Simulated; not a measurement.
# Single-point calculation of K2PdF6

System: K2PdF6 (9 atoms in the cell).
Method: DFT, PBEsol, plane waves, PAW, Ueff = 6 eV on Pd d, no spin polarisation.

The structure was made by swapping elements on the sites of another compound; it need not be a known phase. Figures and captions count atoms from 1; the log counts them from 0 in places.

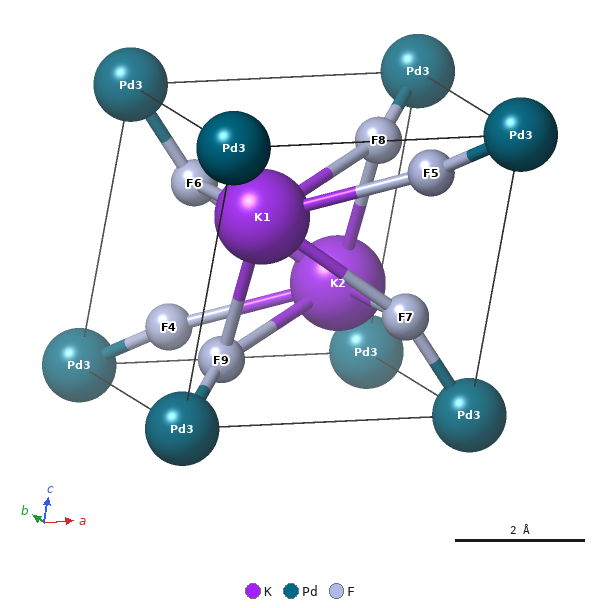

The structure (ball-and-stick view of the cell of the calculation, seen slightly off an axis; atoms are numbered from 1 in the order of the input).

**The input**
```yaml
crystal:
  lattice:
    - [4.6150052939, 0.1240818748, 0.7335766627]
    - [-0.0732339077, 5.6965667858, -0.4678219183]
    - [-0.7788561824, -2.4567010844, 5.1102021361]
  atoms:
    - { symbol: K, position: [0.2785074937, 0.3332060312, 0.6667623542] }
    - { symbol: K, position: [0.7214925063, 0.6667939688, 0.3332376458] }
    - { symbol: Pd, position: [0.0, 0.0, 0.0] }
    - { symbol: F, position: [0.224670251, 0.8375963436, 0.1623040415] }
    - { symbol: F, position: [0.775329749, 0.1624036564, 0.8376959585] }
    - { symbol: F, position: [0.2217853908, 0.8380763713, 0.6760447912] }
    - { symbol: F, position: [0.7782146092, 0.1619236287, 0.3239552088] }
    - { symbol: F, position: [0.7758397392, 0.6754121946, 0.837665784] }
    - { symbol: F, position: [0.2241602608, 0.3245878054, 0.162334216] }
basis:
  ecutwfc: 420
kpoints:
  mp_grid: { grid: [6, 6, 6], shift: [0.5, 0.5, 0.5] }
hamiltonian:
  xc: pbesol
  hubbard: { sites: [{ species: Pd, l: d, u_eff: 6.0 }], double_counting: amf }
scf:
  occupations: { method: gaussian, width: 0.02 }
output:
  forces: true
  eigenvalues: true
  stress: true
```

Launched with:
```bash
dft run input.yaml --threads 1 --pin off --max-ram 2560MiB --backend cpu --events-out ev --progress --plain --runs-dir out
```

**Log**
```
K: projections on atomic orbitals take those of the free atom [Ne] 3s2 3p6 4s1, of charge +0.00 (hamiltonian.pseudopotentials.projection_atoms); the dataset's partial waves leave at most 2.3e-7 of an orbital's norm unspanned inside its sphere
Pd: projections on atomic orbitals take those of the free atom [Ar 3d10] 4s2 4p6 4d10, of charge +0.00 (hamiltonian.pseudopotentials.projection_atoms); the dataset's partial waves leave at most 1.0e-5 of an orbital's norm unspanned inside its sphere
F: projections on atomic orbitals take those of the free atom [He] 2s2 2p5, of charge +0.00 (hamiltonian.pseudopotentials.projection_atoms); the dataset's partial waves leave at most 1.6e-8 of an orbital's norm unspanned inside its sphere
Engine: dft, aarch64-unknown-linux-gnu
Pseudopotentials: kind: paw
Pseudopotential: K, paw, valence charge 9, recommended cutoff 420 eV (normal), K.paw
Pseudopotential: Pd, paw, valence charge 18, recommended cutoff 420 eV (normal), Pd.paw
Pseudopotential: F, paw, valence charge 7, recommended cutoff 420 eV (normal), F.paw
Functional definition: PBEsol
  exchange = pbesol_x
  correlation = pbesol_c
Crystal: 9 atoms, lattice volume = 132.520 Å³
Basis set: ecut = 420 eV, 2651 PW (Γ), exchange–correlation on 64×80×80 points (8 copies of the dense FFT grid, shifted against one another)
Bands: 48, of which v1, the nominal top of the filled ones, is band 39 counted from 1 (38 counted from 0)
Symmetry: 2 space group operations
Space group: P-1 (ITA 2), of the structure as read, at distance tolerance 5.1e-5 Å
k-points: 108 of 216
Non-local potential: K, projectors of the file, l = 0: 3, l = 1: 2, l = 2: 2
Non-local potential: Pd, projectors of the file, l = 0: 2, l = 1: 2, l = 2: 2, l = 3: 1
Non-local potential: F, projectors of the file, l = 0: 2, l = 1: 2, l = 2: 1
PAW form: soft (Blöchl's): semilocal exchange-correlation on the pseudo side does not see the compensation charge
PAW frozen core: K, regenerated for the run's functional, and the local potential with it (the file was generated under x = pbe(κ = 0.804, μ = 0.2195149727645171), c = pbe(β = 0.06672455060314922))
PAW frozen core: Pd, regenerated for the run's functional, and the local potential with it (the file was generated under x = pbe(κ = 0.804, μ = 0.2195149727645171), c = pbe(β = 0.06672455060314922))
PAW frozen core: F, regenerated for the run's functional, and the local potential with it (the file was generated under x = pbe(κ = 0.804, μ = 0.2195149727645171), c = pbe(β = 0.06672455060314922))
PAW one-centre angular grid: K, 110 points (default); XC on 64 Gauss nodes
PAW one-centre angular grid: Pd, 590 points (default); XC on 64 Gauss nodes
PAW one-centre angular grid: F, 110 points (default); XC on 64 Gauss nodes
Initial density: superposition of atomic densities (chi_scale 0.1, normalization cell, long waves of neutral atoms under a Hubbard term (reshape's long-wave potential 0.02 eV rms, cloud 2.60 Å wide))
Initial wavefunctions: pseudopotential atomic-orbital guess
Functional: x = pbesol(κ = 0.804, μ = 0.12345679012345678), c = pbesol(β = 0.046)
SCF iter   1: F=—  HF=-14751.160852 eV  |F-HF|=—  |Δ(HF+E_count)|=         —  Δρ=1.34e-1  dr2=1.95e1  ethr=3.10e-3  ⟨swp⟩=7.6  Hψ=21953  notcnv=0  defer=1
preconditioner: auto → Resta (q_TF=auto, 2.498 Å⁻¹)  ε∞=4.6  [insulator: Δε(μ)=2.286 eV  Ē_g=13.739 eV  σ=0.020 eV  W_gap=1.00  n_scr=26 (ndim 8)  ℏωp=26.2 eV  f_vac=0.021  D(μ)=0.00/eV (n_scr^D=0)  ε∞_Penn≈4.6]
SCF iter   2: F=—  HF=-14747.072859 eV  |F-HF|=—  |Δ(HF+E_count)|=    4.09e0  Δρ=6.08e-2  dr2=5.73e0  ethr=3.10e-3  ⟨swp⟩=4.0  Hψ=11706  notcnv=0  defer=211
SCF iter   3: F=—  HF=-14746.143113 eV  |F-HF|=—  |Δ(HF+E_count)|=   9.30e-1  Δρ=2.98e-2  dr2=1.24e0  ethr=3.10e-3  ⟨swp⟩=5.3  Hψ=12219  notcnv=0  defer=211
SCF iter   4: F=—  HF=-14745.669230 eV  |F-HF|=—  |Δ(HF+E_count)|=   4.74e-1  Δρ=8.77e-3  dr2=2.14e-1  ethr=1.58e-3  ⟨swp⟩=3.9  Hψ=10325  notcnv=0  defer=231
SCF iter   5: F=—  HF=-14745.597160 eV  |F-HF|=—  |Δ(HF+E_count)|=   7.21e-2  Δρ=5.85e-3  dr2=4.73e-2  ethr=2.75e-4  ⟨swp⟩=4.9  Hψ=9195  notcnv=0  defer=231
SCF iter   6: F=—  HF=-14745.592236 eV  |F-HF|=—  |Δ(HF+E_count)|=   4.92e-3  Δρ=8.14e-4  dr2=1.09e-3  ethr=6.06e-5  ⟨swp⟩=2.8  Hψ=9204  notcnv=0  defer=232
SCF iter   7: F=—  HF=-14745.592855 eV  |F-HF|=—  |Δ(HF+E_count)|=   6.20e-4  Δρ=3.09e-4  dr2=1.32e-4  ethr=1.40e-6  ⟨swp⟩=2.0  Hψ=8675  notcnv=0  defer=231
SCF iter   8: F=—  HF=-14745.592922 eV  |F-HF|=—  |Δ(HF+E_count)|=   6.66e-5  Δρ=5.23e-5  dr2=5.20e-6  ethr=1.69e-7  ⟨swp⟩=2.0  Hψ=7226  notcnv=0  defer=231
SCF iter   9: F=—  HF=-14745.592927 eV  |F-HF|=—  |Δ(HF+E_count)|=   5.42e-6  Δρ=2.72e-5  dr2=7.08e-7  ethr=6.67e-9  ⟨swp⟩=2.0  Hψ=7033  notcnv=0  defer=231
SCF iter  10: F=—  HF=-14745.592928 eV  |F-HF|=—  |Δ(HF+E_count)|=   3.51e-7  Δρ=2.18e-5  dr2=3.61e-7  ethr=1.28e-10  ⟨swp⟩=15.4  Hψ=28430  notcnv=0
SCF iter  11: F=-14745.592928 eV  HF=-14745.592928 eV  |F-HF|=6.75e-9  |Δ(HF+E_count)|=   6.55e-8  Δρ=2.37e-6  dr2=8.17e-9  ethr=1.28e-10  ⟨swp⟩=2.9  Hψ=17875  notcnv=0
SCF 1 converged in 11 iterations: F = -14745.592928 eV  dr2 = 8.17e-9
  greatest PAW one-centre occupation: 0.998 electrons in one spin orbital (limit 2), on the Pd atom at site 2 (counted from 0), in its partial waves of l = 0
```

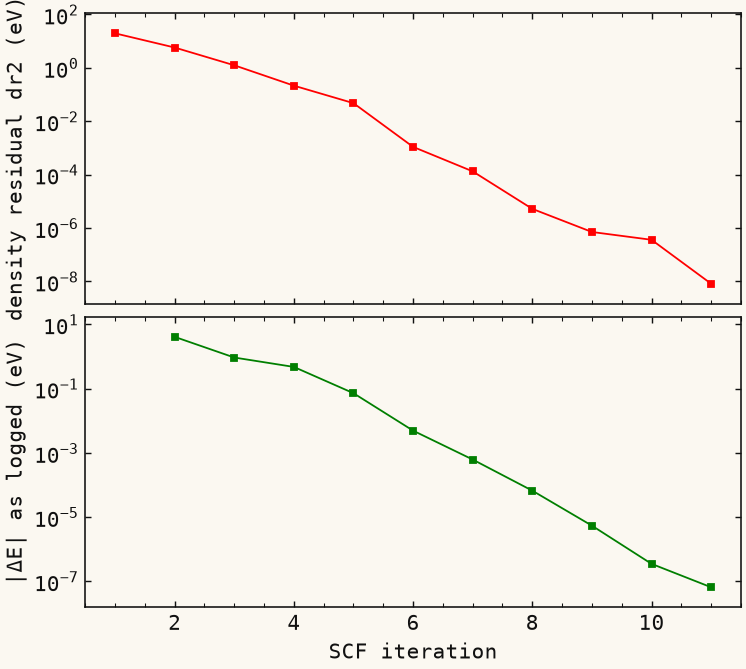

Convergence of the self-consistent field: density residual dr2 and size of the energy change against the SCF iteration. The residual falls at every step.

```
SCF converged after 11 iterations
Free energy (F): -14745.592928 eV
Harris-Foulkes:  -14745.592928 eV  (|F-HF|=6.75e-9)
Internal energy: -14745.592928 eV  (E = F + TS)
E sigma→0 (E₀):  -14745.592928 eV
Fermi energy:    4.263796 eV
--- Per-component energies (eV) ---
  E_band       = -827.377828
  E_kinetic    = 2243.988434
  E_local      = -8206.372551  (includes V_loc(G=0)·N_el)
  E_nonlocal   = 685.554586
  E_hartree    = 3184.544696
  E_xc         = -903.737607
  E_vxc        = -1143.303516  (∫ρ·V_xc dr)
  E_hubbard    = -2.070053  (on-site DFT+U / exact-exchange correction)
  E_vhub       = -4.140090  (the Hubbard potential's part of the band-sum identity)
  E_paw        = -6363.377684  (= ΣΔE_a)
  E_vpaw       = -772.209475  (= ΣTr[D̂ρ^β])
  E_aug_tail   = 0.012332  (compensation charges beyond the density's cutoff)
  E_ewald      = -5384.908032
  E_core_change = 0.772950  (= ΣΔE_core)
  E_smearing   = -0.000000  (= −TS)
  E_closure    = -0.000000  (closes the sum)
  Σ components = -14745.592928   (vs F -14745.592928, Δ=0.00e0)
DFT+U double counting: amf (around mean field; hamiltonian.hubbard.double_counting)
--- Forces (eV/Å), atoms counted from 1 ---
  atom   1  K      0.01291974     0.00201289     0.00481668
  atom   2  K     -0.01291974    -0.00201289    -0.00481668
  atom   3  Pd     0.00000000     0.00000000     0.00000000
  atom   4  F     -0.06823157     0.12184558    -0.09707878
  atom   5  F      0.06823157    -0.12184558     0.09707878
  atom   6  F     -0.10104918     0.00971231     0.13458745
  atom   7  F      0.10104918    -0.00971231    -0.13458745
  atom   8  F      0.06466475     0.13818239     0.07605598
  atom   9  F     -0.06466475    -0.13818239    -0.07605598
  max |Σ_I F_I| component: 0.00e0 eV/Å
--- Stress (GPa, compression-positive) ---
       -0.622221      -0.000235       0.032623
       -0.000235      -0.649143      -0.003638
        0.032623      -0.003638      -0.650368
  P = ⅓ Tr σ = -0.6406 GPa (-6.406 kbar)
--- Band table (eV; the first three rows and the last of 108) ---
  k-point 0: bands = ["-83.1631", "-48.8359", "-48.8352", "-48.6986", "-23.1464", "-23.1022", "-18.1023", "-17.5527", "-17.5417", "-17.5228", "-17.4997", "-17.4335", "-6.8409", "-6.8253", "-6.7806", "-6.6648", "-6.6551", "-6.6347", "-2.5476", "-2.5381", "-2.5260", "-1.9007", "-1.8400", "-1.4286", "-0.0986", "0.0238", "0.0626", "1.2229", "1.2674", "1.2932", "1.4582", "1.5617", "1.6825", "1.8764", "1.9291", "2.0353", "2.1214", "2.3540", "2.4014", "6.1617", "6.2174", "10.0597", "13.3232", "13.4288", "13.4846", "13.7330", "13.8843", "14.1182"]
  k-point 1: bands = ["-83.1631", "-48.8359", "-48.8352", "-48.6985", "-23.1383", "-23.1081", "-18.0834", "-17.5932", "-17.5611", "-17.5328", "-17.4994", "-17.3977", "-6.8094", "-6.7682", "-6.7428", "-6.6693", "-6.6536", "-6.6336", "-2.5920", "-2.5516", "-2.5227", "-2.0317", "-1.8509", "-1.2527", "-0.0650", "0.0616", "0.2008", "1.0692", "1.1693", "1.2062", "1.3257", "1.4940", "1.7024", "1.7774", "1.9163", "1.9658", "2.1633", "2.3648", "2.4996", "6.0289", "6.2138", "10.7290", "13.1074", "13.5003", "13.6755", "13.7438", "14.0961", "14.3174"]
  k-point 2: bands = ["-83.1631", "-48.8359", "-48.8352", "-48.6986", "-23.1295", "-23.1152", "-18.0676", "-17.6201", "-17.5773", "-17.5384", "-17.4971", "-17.3781", "-6.7775", "-6.7406", "-6.7154", "-6.6627", "-6.6530", "-6.6349", "-2.6248", "-2.5603", "-2.5242", "-2.1149", "-1.8546", "-1.0843", "-0.1638", "0.0999", "0.3794", "0.9282", "0.9789", "1.1883", "1.3877", "1.4611", "1.6946", "1.7207", "1.8043", "1.9708", "2.1702", "2.3781", "2.5578", "5.9307", "6.2098", "11.6934", "12.2684", "13.4987", "13.7249", "14.0929", "14.3029", "14.5041"]
  k-point 107: bands = ["-83.1631", "-48.8359", "-48.8352", "-48.6986", "-23.1279", "-23.1116", "-18.0432", "-17.5783", "-17.5382", "-17.5176", "-17.4997", "-17.4905", "-6.8104", "-6.7828", "-6.7613", "-6.7344", "-6.7039", "-6.6725", "-2.6093", "-2.5814", "-2.3299", "-1.9183", "-1.8712", "-1.3239", "-0.1208", "-0.0329", "0.0298", "0.9596", "1.3652", "1.4457", "1.4933", "1.6258", "1.6547", "1.9136", "1.9946", "2.0407", "2.1542", "2.2128", "2.4126", "6.1417", "6.1986", "11.6311", "12.6352", "12.9237", "12.9972", "13.3377", "13.3913", "15.0040"]
Occupation matrices written to [file]
```

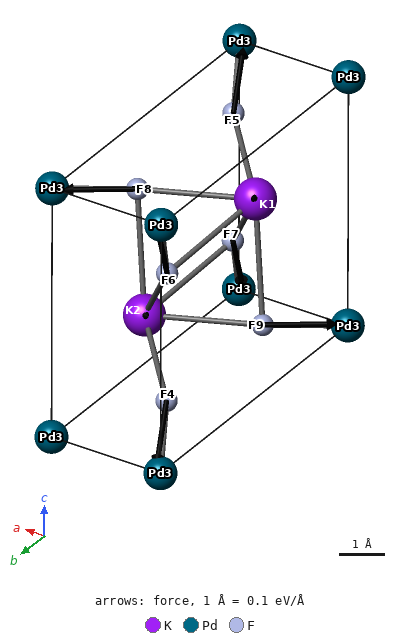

Forces on the atoms as black arrows (ball-and-stick view of the cell of the calculation, seen at an oblique angle; atoms are numbered from 1 in the order of the input). The largest act on all 6 F atoms (0.17 eV/Å). The geometry is not a stationary point of this energy.

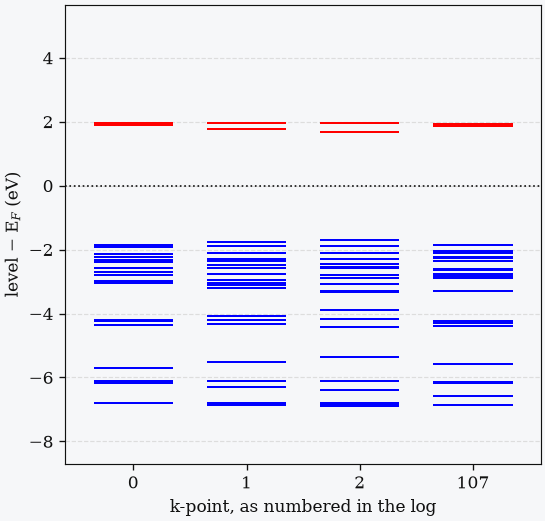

Kohn–Sham levels near the Fermi level (dotted) at the few k-points that the log prints; levels within 0.02 eV of each other stand side by side. Among these points the highest filled and lowest empty levels are 3.37 eV apart; the gap on the full mesh, 3.29 eV, has an edge at a point that isn't printed.

**Summary**

```csv
quantity,value
outcome,converged
space group (tolerance 0.01 Å),C2/m (12)
electrons treated,78
free energy,−14745.5929 eV
Fermi energy,4.264 eV
gap on the k-point mesh,3.29 eV
pressure,−0.64 GPa
largest force (length of the vector),0.170 eV/Å
hardware,"1 thread of Arm Neoverse V2, 24 GiB of memory available, shared host"
wall time,65 s
peak memory,1 GiB
```

**Remarks**

Settings chosen away from the usual ones: kpoints.mp_grid.shift set to [0.5, 0.5, 0.5]; hamiltonian.hubbard set to {"sites": [{"species": "Pd", "l": "d", "u_eff": 6.0}], "double_counting": "amf"}.
